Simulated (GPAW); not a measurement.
# Te2W (2H monolayer): changed settings of a GW run in GPAW

A base run on Te2W (2H monolayer), then changed inputs.

Method: PBE and many-body steps on it, plane waves, in GPAW 26.7.0.

### Step 1. Set-up

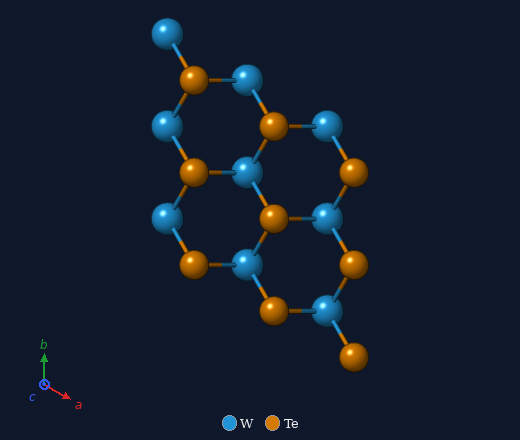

The starting structure, seen from above (tungsten blue, tellurium orange). 3×3×1 cells are drawn.

The cell holds 3 atoms: 1 W and 2 Te. Its edges and angles: a = 3.549 Å, b = 3.549 Å, c = 14.900 Å, α = 90.0°, β = 90.0°, γ = 120.0°. Vacuum lies along c.

Coordinates:

```
W Te
1.0
     3.54891    0.00000    0.00000
    -1.77446    3.07345    0.00000
     0.00000    0.00000   14.90000
W Te
1 2
Direct
  0.33333 0.66667 0.50000
  0.66667 0.33333 0.62169
  0.66667 0.33333 0.37831
```

The structure was relaxed with PBE. The runs that relaxed it are not among those shown. Spin-orbit coupling is left out unless a step names it.

### Step 2. Base

This step: GPAW 26.7.0; G0W0 on PBE, plane waves, PAW.

Now the one-shot GW correction: screening in the RPA, then the self-energy of the levels asked for.

run.py reads:

```python
import json
import numpy as np
from gpaw.mpi import world
from gpaw.response.g0w0 import G0W0

gw = G0W0('full.gpw',
    filename='gw',
    kpts=[0, 6],
    bands=(11, 15),
    ecut=24,
    nbands=43,
    truncation='2D',
    integrate_gamma='sphere',
    q0_correction=True,
    frequencies={'type': 'nonlinear', 'domega0': 0.15, 'omega2': 15.0},
    eta=0.1,
    nblocksmax=True)
gw.calculate()
res = {mode: {k: v for k, v in r.items() if k != 'sigma_eskwn'}
       for mode, r in gw.all_results.items()}

if world.rank == 0:
    with open('result.json', 'w') as f:
        json.dump(res, f, default=lambda x: x.tolist())
```

The run is started by

```bash
mpirun -n 8 gpaw python run.py
```

Numbers of over 12 decimals in the logs are rounded to 6 here.

Output:

```text
Using integrator: PointIntegrator
NonLinearFrequencyDescriptor(from 0.000 to 93.458 eV, 175 points)
Nonperiodic BCs:  [False False  True]
Using integrator: PointIntegrator
NonLinearFrequencyDescriptor(from 0.000 to 93.458 eV, 175 points)
Nonperiodic BCs:  [False False  True]
Applying analytical 2D correction to W:
    Evaluating Gamma point contribution to W on a 17x17x1 grid
  ___  _ _ _
 |   || | | |
 | | || | | |
 |__ ||_____|
 |___|

BZ k-points: Symmetries present (total): 12

  [... matrices ...]
81 k-points: 9 x 9 x 1 Monkhorst-Pack grid
12 k-points in the irreducible part of the Brillouin zone
       k-points in crystal coordinates                weights
   0:     0.00000000    0.00000000    0.00000000          1/81
   1:     0.11111111    0.00000000    0.00000000          6/81
   2:     0.22222222   -0.11111111    0.00000000          6/81
   3:     0.22222222    0.00000000    0.00000000          6/81
   4:     0.33333333   -0.11111111    0.00000000         12/81
   5:     0.33333333    0.00000000    0.00000000          6/81
   6:     0.33333333    0.33333333    0.00000000          2/81
   7:     0.44444444   -0.22222222    0.00000000          6/81
   8:     0.44444444   -0.11111111    0.00000000         12/81
   9:     0.44444444    0.00000000    0.00000000          6/81
          ...
  11:     0.44444444    0.44444444    0.00000000          6/81

Distributing spins, k-points and bands (1 x 2 x 4) over 2 processes
Number of blocks: 4

Quasi particle states:
k-points (IBZ indices): [0, 6]
Band range: (11, 15)
  [... matrices ...]
Computational parameters:
Plane wave cut-off: 24 eV
Number of bands: 43
Coulomb cutoff: 2D
Broadening: 0.1 eV

fxc modes: GW
Kernel: RPA
Using full-frequency real axis integration
Summing all q:

Calculating screened Coulomb potential
2D Coulomb truncation
NonLinearFrequencyDescriptor(from 0.000 to 93.458 eV, 175 points)
Removing empty qpoint cache files...

Calculating chi0 body with:
    Ground state adapter containing:
    Number of spins: 1
    Number of kpoints: 81
    Number of irreducible kpoints: 12
    Number of completely occupied states: 13
    Number of partially occupied states: 13
    Occupied states memory: 4.820251 M / cpu

    Linear response parametrization:
    q_c: [0.0, 0.0, 0.0]
    Number of frequency points: 175
    Planewave cutoff: 24.0
    Number of bands: 43
    Number of planewaves: 53
    Broadening (eta): 0.1
    comm.size: 8
    kncomm.size: 2
    blockcomm.size: 4

    Memory estimate of potentially large arrays:
        chi0_wGG: 1.875210 M / cpu
Integrating chi0 body.

Symmetries of q_c:
    Direct symmetries (Uq -> q): 12
    Indirect symmetries (TUq -> q): 12
In total 24 allowed symmetries.

  [... matrices ...]
12 groups of equivalent kpoints. 85.185185% reduction.

Integral kind: spectral function
Integrating chi0 head and wings.

Symmetries of q_c:
    Direct symmetries (Uq -> q): 12
    Indirect symmetries (TUq -> q): 12
In total 24 allowed symmetries.

  [... matrices ...]
12 groups of equivalent kpoints. 85.185185% reduction.

Integral kind: spectral function wings

Calculating chi0 body with:
    Ground state adapter containing:
    Number of spins: 1
    Number of kpoints: 81
    Number of irreducible kpoints: 12
    Number of completely occupied states: 13
    Number of partially occupied states: 13
    Occupied states memory: 4.820251 M / cpu

[... the further q-points ...]

Results:
f:      Occupation numbers
eps:     KS-eigenvalues [eV]
vxc:     KS vxc [eV]
exx:     Exact exchange [eV]
sigma:   Self-energies [eV]
dsigma:  Self-energy derivatives
Z:       Renormalization factors
qp:      QP-energies [eV]

k-point 0 (0): (0.000, 0.000, 0.000)                GW
band       f     eps     vxc     exx   sigma  dsigma       Z      qp
                                                                   GW
  11   1.000   0.444 -18.248 -19.351   1.930  -0.356   0.737   1.053
  12   1.000   0.823 -16.433 -17.404   1.592  -0.373   0.729   1.276
  13   0.000   4.412 -16.707 -12.535  -2.226  -0.360   0.735   5.843
  14   0.000   4.412 -16.707 -12.535  -2.226  -0.360   0.735   5.843

k-point 1 (6): (0.333, 0.333, 0.000)                GW
band       f     eps     vxc     exx   sigma  dsigma       Z      qp
                                                                   GW
  11   1.000  -0.532 -15.810 -18.080   2.663  -0.398   0.715  -0.250
  12   1.000   1.347 -17.236 -17.450   1.051  -0.365   0.733   1.960
  13   0.000   2.427 -18.759 -14.925  -1.980  -0.381   0.724   3.769
  14   0.000   3.428 -16.398 -12.295  -2.441  -0.350   0.741   4.659
```

Elapsed: 1.8 min, on 8 MPI ranks of Intel Xeon Platinum 8375C at 2.90GHz (Ice Lake), shared host; peak memory 2.8 GiB; 13 min of CPU time.

Numbers from this step:

```
G0W0 gap on the points computed              : 1.809 eV
least direct G0W0 gap on the computed points : 1.809 eV
Z at the valence top                         : 0.7328
Z at the conduction bottom                   : 0.7242
starting gap on the mesh                     : 1.081 eV
k of the valence top                         : 0.3333, 0.3333, 0
k of the conduction bottom                   : 0.3333, 0.3333, 0
```

The gap on the mesh goes from 1.08 eV to 1.81 eV, a correction of +0.73 eV.

### Step 3. Correction for sheets without truncation

Edit run.py of step 2 so:

```diff
@@ -9,5 +9,4 @@
     bands=(11, 15),
-    ecut=24,
-    nbands=43,
-    truncation='2D',
+    ecut=32,
+    nbands=66,
     integrate_gamma='sphere',
```

The run is started by

```bash
mpirun -n 8 gpaw python run.py
```

Output:

```text
Using integrator: PointIntegrator
NonLinearFrequencyDescriptor(from 0.000 to 101.637 eV, 179 points)
Nonperiodic BCs:  [False False  True]
Using integrator: PointIntegrator
NonLinearFrequencyDescriptor(from 0.000 to 101.637 eV, 179 points)
Nonperiodic BCs:  [False False  True]

--- the script ended with ---
AssertionError
```

Elapsed: 17 s, on 8 MPI ranks; peak memory 1.5 GiB.

The run stopped with an error after 17 s.

The fault put into this input: correction for sheets without truncation.

### Step 4. The runs together

Times are wall times on 8 MPI ranks of Intel Xeon Platinum 8375C at 2.90GHz (Ice Lake), shared host, good to a factor of about two.

| run | mesh | bands | screening cutoff (eV) | DFT gap (eV) | gap on the mesh (eV) | direct (eV) | time |
| --- | --- | --- | --- | --- | --- | --- | --- |
| base | 9×9×1 | 43 | 24 | 1.081 | 1.809 | 1.809 | 1.8 min |

### Step 5. Outcome

```json
{
 "base": "1.809 eV",
 "known limits": "not at the basis limit; no spin-orbit coupling"
}
```

In words: Bands and cutoff are finite, so the gap is not at the basis limit. The miss can reach some tenths of an eV and take either sign; the mesh is an error of its own. These stock PAW sets were not made for GW; the filled d or f shell of Te and W lies in the frozen core, which bears on start and correction. In the G0W0 run levels were corrected at 2 k points alone, so a gap called «on the mesh» is the least over those, and an edge elsewhere would be missed. Mesh or cutoff lie under what a gap needs, so these runs test behaviour and cost; their gaps are not to be quoted. The many-body steps are scalar-relativistic: spin-orbit coupling is not in them.

[Paths, hosts, dates, memory and timing lines, banners, echoed tables and standing remarks are left out of the program output.]

[Logs are printed without paths, hosts, clocks, repeated set-up lines and the standing remarks that a program may print on its own settings, such as how far it seeks lower states.]

[Runs of the session that timed out or met a known fault of the program may be left out.]

[Hosts, paths, dates, database ids (printed as entryN), source tags and the programs' standing remarks are cut or masked in the printed files.]
